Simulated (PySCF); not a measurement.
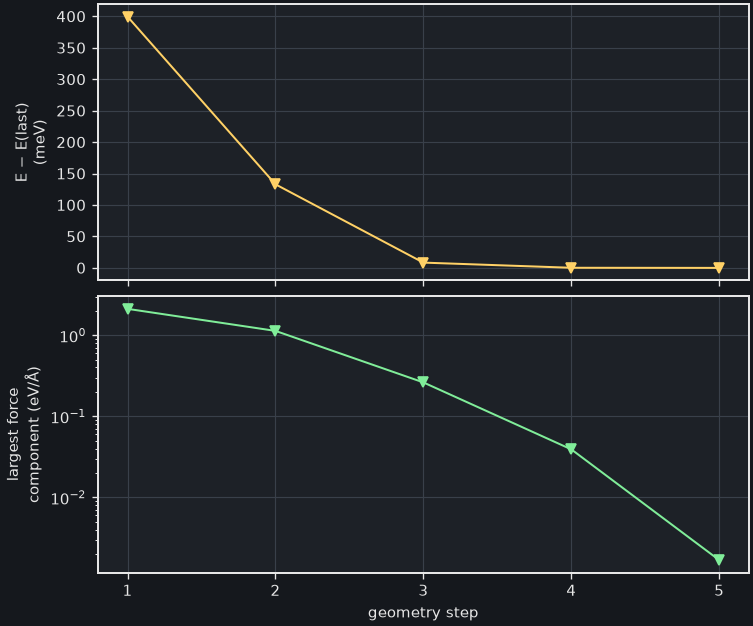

History of a geometry optimisation. The start has point group D3h, which is kept. A held symmetry can leave a saddle point.

The run: FeH3 molecule, multiplicity 6, by PySCF 2.14.0, UKS-based PBE0, Fe def2-TZVP, H def2-TZVP; non-relativistic Hamiltonian; density fitting.

> How did the optimisation end?

The optimisation met its thresholds at geometry 5, counting the start as the first. The energy fell by about 400 meV from the first step to the last. The largest force component goes from about 2.1 eV/Å at the start to 1.7 × 10⁻³ eV/Å at the end.

Cost: the PySCF run behind this (4 atoms in its input) took 2.9 s (wall time) on 4 threads (processor not recorded).
